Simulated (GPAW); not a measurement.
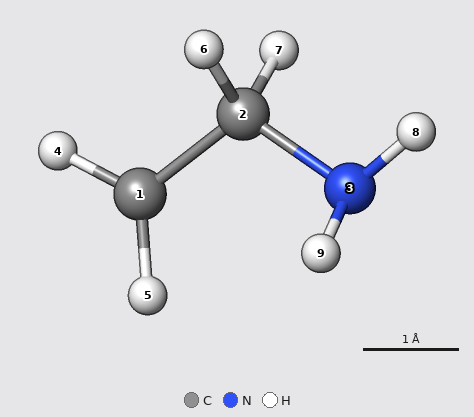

**Figure 1.** The structure as given in the input (ball-and-stick view, seen at a tilt; atoms are numbered from 1 in the order of the input).

## Property calculation, with input and output: C$_{2}$H$_{6}$N

The run: property calculation of C$_{2}$H$_{6}$N, multiplicity 2. Method and program: PBE/real-space grid, UKS, scalar-relativistic datasets (GPAW 26.7.0).

The geometry comes from this level: GFN2-xTB.

**Input (c2h6n.py)**
```python
import numpy as np
from ase import Atoms
from ase.units import Debye
from gpaw import GPAW

# Atomic positions
molecule = Atoms('CCNHHHHHH',
    positions=[[ -0.885650,   0.477580,  -0.756320],
               [  0.400520,  -0.026820,  -0.253930],
               [  0.263130,  -0.719740,   1.012570],
               [ -0.931840,   0.958580,  -1.712460],
               [ -1.781620,   0.344610,  -0.185660],
               [  1.127210,   0.817220,  -0.207220],
               [  0.837500,  -0.740650,  -0.972530],
               [  1.169750,  -0.982500,   1.381540],
               [ -0.198990,  -0.128280,   1.694020]])
molecule.center(vacuum=4.5)
molecule.set_initial_magnetic_moments([0.333333, 0.333333, 0.333333, 0.0, 0.0, 0.0, 0.0, 0.0, 0.0])

# Ground state
calc = GPAW(mode='fd',
            symmetry='off',
            maxiter=100,
            occupations={'name': 'fermi-dirac', 'width': 0.02, 'fixmagmom': True},
            xc='PBE',
            h=0.2,
            txt='-')
molecule.calc = calc

energy = molecule.get_potential_energy()
print(f'Energy = {energy:.5f} eV')
forces = molecule.get_forces()
print('Forces (eV/Ang)')
for symbol, f in zip(molecule.symbols, forces):
    print(f'{symbol:2} {f[0]:9.4f} {f[1]:9.4f} {f[2]:9.4f}')
dipole = molecule.get_dipole_moment() / Debye
print(f'Dipole = {np.linalg.norm(dipole):.3f} D')
```

Run as:
```bash
python3 -u c2h6n.py | tee c2h6n.out
```

**Log**
```
__  _  _
 | _ |_)|_||  |
 |__||  | ||/\| - 26.7.0

units:  Angstrom and eV
cores:  1
OpenMP: False

Versions:
  Python: 3.12.14
  ASE:    3.29.0
  Numpy:  2.5.5
  Scipy:  1.18.1
  Libxc:  7.0.0

        _gpaw.cpython-312-aarch64-linux-gnu.so

Input parameters:
  mode=FD(),
  h=0.2,
  maxiter=100,
  occupations=Occupations(name='fermi-dirac', width=0.02, fixmagmom=True),
  symmetry=Symmetry(point_group=False, time_reversal=False),
  xc=XC(name='PBE')

Diagonalizing LCAO Hamiltonian
Converting LCAO to fd mode
        .----------------------------.
       /|                            |
      / |                            |
     /  |                            |
    /   |                            |
   /    |                            |
  /     |                            |
 *      |                            |
 |      |                            |
 |      |          H                 |
 |      |           N H              |
 |      |       H    C H             |
 |      |         C                  |
 |      |            H               |
 |      |                            |
 |      .----------------------------.
 |     /                            /
 |    /                            /
 |   /                            /
 |  /                            /
 | /                            /
 |/                            /
 *----------------------------*

Atoms  # Å, Bohr magnetons
|   | symbol |        x |        y |        z |    initial magnetic moments |
|---|--------|----------|----------|----------|-----------------------------|
| 0 |      C | 5.395970 | 5.960080 | 5.456140 | ( 0.0000,  0.0000,  0.3333) |
| 1 |      C | 6.682140 | 5.455680 | 5.958530 | ( 0.0000,  0.0000,  0.3333) |
| 2 |      N | 6.544750 | 4.762760 | 7.225030 | ( 0.0000,  0.0000,  0.3333) |
| 3 |      H | 5.349780 | 6.441080 | 4.500000 | ( 0.0000,  0.0000,  0.0000) |
| 4 |      H | 4.500000 | 5.827110 | 6.026800 | ( 0.0000,  0.0000,  0.0000) |
| 5 |      H | 7.408830 | 6.299720 | 6.005240 | ( 0.0000,  0.0000,  0.0000) |
| 6 |      H | 7.119120 | 4.741850 | 5.239930 | ( 0.0000,  0.0000,  0.0000) |
| 7 |      H | 7.451370 | 4.500000 | 7.594000 | ( 0.0000,  0.0000,  0.0000) |
| 8 |      H | 6.082630 | 5.354220 | 7.906480 | ( 0.0000,  0.0000,  0.0000) |

Unit cell  # Å
| periodic |         x |         y |         z |   lengths |    angles |
|----------|-----------|-----------|-----------|-----------|-----------|
|       no | 11.951370 |  0.000000 |  0.000000 | 11.951370 | 90.000000 |
|       no |  0.000000 | 10.941080 |  0.000000 | 10.941080 | 90.000000 |
|       no |  0.000000 |  0.000000 | 12.406480 | 12.406480 | 90.000000 |

Number of symmetries: 1
Symmetry operations  # r_c * U_cc + t_c -> r_c
|   | kind |            matrix            |
|---|------|------------------------------|
| 0 |  E   |  1, 0, 0,  0, 1, 0,  0, 0, 1 |

BZ-sampling:
  Number of BZ points: 1
  Number of IBZ points: 1

  Monkhorst-Pack size: [1, 1, 1]
  Monkhorst-Pack shift: [0, 0, 0]

K-points  # in reciprocal-cell coordinates
|   |                                coordinates |     weight |
|---|--------------------------------------------|------------|
| 0 | (  0.00000000,   0.00000000,   0.00000000) | 1.00000000 |

Uniform wave function grid shape: (np.int64(59), np.int64(55), np.int64(63))
Spin-components: 2 (collinear spins)
Bands:           16
Projectors:      33
Spin-degeneracy: 1
Datatype:        float64

  Storage: CPU
  Wave functions: 52_335_360 bytes (52_335_360 per core)

Parallelization:
  kpt:    1
  domain: 1
  band:   1

Density:
  Valence electrons: 19.0
  Components: 2
  Grid points: [60 56 64]
  Charge: 0.0  # |e|

Potential:
  Grid points: [60 56 64]

species:
  C:
    name:    Carbon
    Z:       6.0
    valence: 4
    core:    2
    charge:  0.0  # [|e|]
    file:    C.PBE.gz
    compensation charges:
      type: gauss
      rc: 0.20  # [Å]
      lmax: 2
    cutoffs:
      filter: 1.14  # [Å]
      core: 1.14  # [Å]
    projectors
    | kind |    occ | energy [eV] | rcut [Å] |
    |------|--------|-------------|----------|
    |   2s |  2.000 |     -13.751 |    0.635 |
    |   2p |  2.000 |      -5.284 |    0.635 |
    |    s |        |      13.461 |    0.635 |
    |    p |        |      21.927 |    0.635 |
    |    d |        |       0.000 |    0.635 |

    Using partial waves for C as LCAO basis

  N:
    name:    Nitrogen
    Z:       7.0
    valence: 5
    core:    2
    charge:  0.0  # [|e|]
    file:    N.PBE.gz
    compensation charges:
      type: gauss
      rc: 0.18  # [Å]
      lmax: 2
    cutoffs:
      filter: 1.11  # [Å]
      core: 0.96  # [Å]
    projectors
    | kind |    occ | energy [eV] | rcut [Å] |
    |------|--------|-------------|----------|
    |   2s |  2.000 |     -18.583 |    0.603 |
    |   2p |  3.000 |      -7.089 |    0.529 |
    |    s |        |       8.629 |    0.603 |
    |    p |        |      20.123 |    0.529 |
    |    d |        |       0.000 |    0.577 |

    Using partial waves for N as LCAO basis

  H:
    name:    Hydrogen
    Z:       1.0
    valence: 1
    core:    0
    charge:  0.0  # [|e|]
    file:    H.PBE.gz
    compensation charges:
      type: gauss
      rc: 0.15  # [Å]
      lmax: 2
    cutoffs:
      filter: 0.85  # [Å]
      core: 0.53  # [Å]
    projectors
    | kind |    occ | energy [eV] | rcut [Å] |
    |------|--------|-------------|----------|
    |   1s |  1.000 |      -6.494 |    0.476 |
    |    s |        |      20.717 |    0.476 |
    |    p |        |       0.000 |    0.476 |

    Using partial waves for H as LCAO basis

Reference energy: -3611.918709  # eV

eigensolver:
  PPCG
  Converge bands: occupied
  niter=2

density mixing:
  MSR1-Mixer
  Pratt-step length: 0.05
  Maximum mixing coefficient: 0.75
  Old densities: 10
  SVD Regularization: 0.005
  Good broyden scale: 1.0
  Trust region scale: 1.0
  Backstep threshold: 4.0
  History deletion threshold: 6.0
  Fourier metric: weight=20.0, sigma=0.015

occupation numbers:
  Fixed magnetic moment: 1.000
  Fermi-Dirac:
    width: 0.0200  # eV

FastPoissonSolver using
    Stencil: 6*3+1=19 point O(h^6) finite-difference Laplacian
    FFT axes: []
    FST axes: [np.int64(1), np.int64(0), np.int64(2)]

xc functional:
  name: PBE with 2 nearest neighbor stencil
interpolation: tri-quintic # 5. degree polynomial

Initialization done in: 2.885 s

convergence criteria:
- Maximum [total energy] change in last 3 cyles: 0.0005 eV / valence electron
- Maximum integral of absolute [dens]ity change: 0.0001 electrons / valence electron
- Maximum integral of absolute [eigenst]ate change: 4e-08 eV^2 / valence electron
maximum number of iterations: 100

SCF iterations
|iter     |     time |      energy | eigst |  dens |  magmom |
|---------|----------|-------------|-------|-------|---------|
|iter:   1| 00:00:05 |  -51.074498 | +1.28 |       |  +0.9989|
|iter:   2| 00:00:08 |  -50.274898 | +0.05 | -0.48 |  +0.9990|
|iter:   3| 00:00:12 |  -46.546337 | +0.52 | -0.51 |  +0.9997|
|iter:   4| 00:00:15 |  -46.567382 | -0.27 | -1.13 |  +0.9999|
|iter:   5| 00:00:18 |  -46.581081 | -1.15 | -1.46 |  +1.0000|
|iter:   6| 00:00:21 |  -46.583134 | -1.90 | -2.11 |  +1.0000|
|iter:   7| 00:00:25 |  -46.584040c| -2.55 | -2.35 |  +1.0000|
|iter:   8| 00:00:28 |  -46.584188c| -2.97 | -2.82 |  +1.0000|
|iter:   9| 00:00:31 |  -46.584215c| -3.73 | -3.11 |  +1.0000|
|iter:  10| 00:00:35 |  -46.584224c| -4.17 | -3.54 |  +1.0000|
|iter:  11| 00:00:38 |  -46.584226c| -4.89 | -3.92 |  +1.0000|
|iter:  12| 00:00:42 |  -46.584226c| -5.39 | -4.33c|  +1.0000|
|iter:  13| 00:00:45 |  -46.584226c| -5.88 | -4.63c|  +1.0000|
|iter:  14| 00:00:48 |  -46.584226c| -6.56 | -5.06c|  +1.0000|
|iter:  15| 00:00:52 |  -46.584226c| -7.08 | -5.50c|  +1.0000|
|iter:  16| 00:00:55 |  -46.584226c| -7.52c| -5.67c|  +1.0000|

Converged in 16 steps
SCF loop duration: 51.660 s (3.229 s/step)
Energy contributions relative to reference atoms: (reference = -3611.918709)

Energy contributions:
  Kinetic:          48.542720
  Coulomb:         -52.495962
  Zero:              0.753210
  External:          0.000000
  Xc:              -43.384194
  Entropy:          -0.000000
  Spinorbit:         0.000000
  ----------------------------
  Free energy:     -46.584226
  Extrapolated:    -46.584226

dipole moment: (0.204502, 0.174302, 0.065411)  # |e|*Ang

Total magnetic moment: (0.000000, 0.000000, 0.999999)

Local magnetic moments
|        x |        y |         z |
|----------|----------|-----------|
| 0.000000 | 0.000000 |  0.293517 |  # C    0
| 0.000000 | 0.000000 | -0.010980 |  # C    1
| 0.000000 | 0.000000 | -0.000634 |  # N    2
| 0.000000 | 0.000000 | -0.006802 |  # H    3
| 0.000000 | 0.000000 | -0.007064 |  # H    4
| 0.000000 | 0.000000 |  0.023235 |  # H    5
| 0.000000 | 0.000000 |  0.021976 |  # H    6
| 0.000000 | 0.000000 | -0.000450 |  # H    7
| 0.000000 | 0.000000 |  0.000178 |  # H    8

Fermi levels: -4.241, -2.779
Eigenvalues  # (at kpt = [0.000, 0.000, 0.000])
| band index |      eig [eV] | occ [0-1] |      eig [eV] | occ [0-1] |
|------------|---------------|-----------|---------------|-----------|
|          0 |       -22.106 |     1.000 |       -22.071 |     1.000 |
|        ... |               |           |               |           |
|          2 |       -14.770 |     1.000 |       -14.363 |     1.000 |
|          3 |       -12.233 |     1.000 |       -12.151 |     1.000 |
|          4 |       -11.460 |     1.000 |       -11.330 |     1.000 |
|          5 |       -10.306 |     1.000 |       -10.072 |     1.000 |
|          6 |        -9.435 |     1.000 |        -9.270 |     1.000 |
|          7 |        -9.121 |     1.000 |        -8.930 |     1.000 |
|          8 |        -5.624 |     1.000 |        -5.497 |     1.000 |
|          9 |        -4.531 |     1.000 |        -2.489 |     0.000 |
|         10 |        -0.513 |     0.000 |        -0.429 |     0.000 |
|         11 |         0.178 |     0.000 |         0.265 |     0.000 |
|         12 |         0.237 |     0.000 |         0.415 |     0.000 |
|         13 |         0.582 |     0.000 |         0.737 |     0.000 |
|         14 |         1.105 |     0.000 |         1.208 |     0.000 |
|         15 |         1.429 |     0.000 |         1.545 |     0.000 |

Gap: 2.042 eV
Transition (v -> c):
  (s=0, k=0, n=9, [0.00, 0.00, 0.00]) -> (s=1, k=0, n=9, [0.00, 0.00, 0.00])
No difference between direct/indirect transitions
vacuum-level: 0.000  # V
Energy = -46.58423 eV

Forces  # eV/Ang
|        x |        y |        z |
|----------|----------|----------|
|  0.38646 | -0.10334 |  0.05262 |  # C    0
|  0.16483 |  0.09279 | -0.02848 |  # C    1
| -0.06507 | -0.43100 | -0.04032 |  # N    2
| -0.09320 |  0.32170 | -0.50963 |  # H    3
| -0.57753 | -0.10465 |  0.29748 |  # H    4
|  0.09508 |  0.07278 | -0.11587 |  # H    5
|  0.09163 | -0.04560 | -0.17660 |  # H    6
|  0.16631 | -0.04320 |  0.17603 |  # H    7
| -0.03338 |  0.15962 |  0.24579 |  # H    8

Force computation time: 0.085  # s
Forces (eV/Ang)
C     0.3865   -0.1033    0.0526
C     0.1648    0.0928   -0.0285
N    -0.0651   -0.4310   -0.0403
H    -0.0932    0.3217   -0.5096
H    -0.5775   -0.1047    0.2975
H     0.0951    0.0728   -0.1159
H     0.0916   -0.0456   -0.1766
H     0.1663   -0.0432    0.1760
H    -0.0334    0.1596    0.2458
Dipole = 1.328 D
```

**Results in brief**

- outcome: converged
- energy relative to the program's reference atoms: −46.5842 eV
- largest force: 0.658 eV/Å
- dipole moment: 1.33 D
- hardware: 1 thread of Arm Neoverse N1, 24 GiB of memory available, shared host
- wall time: 56 s
- peak memory: 0.74 GiB
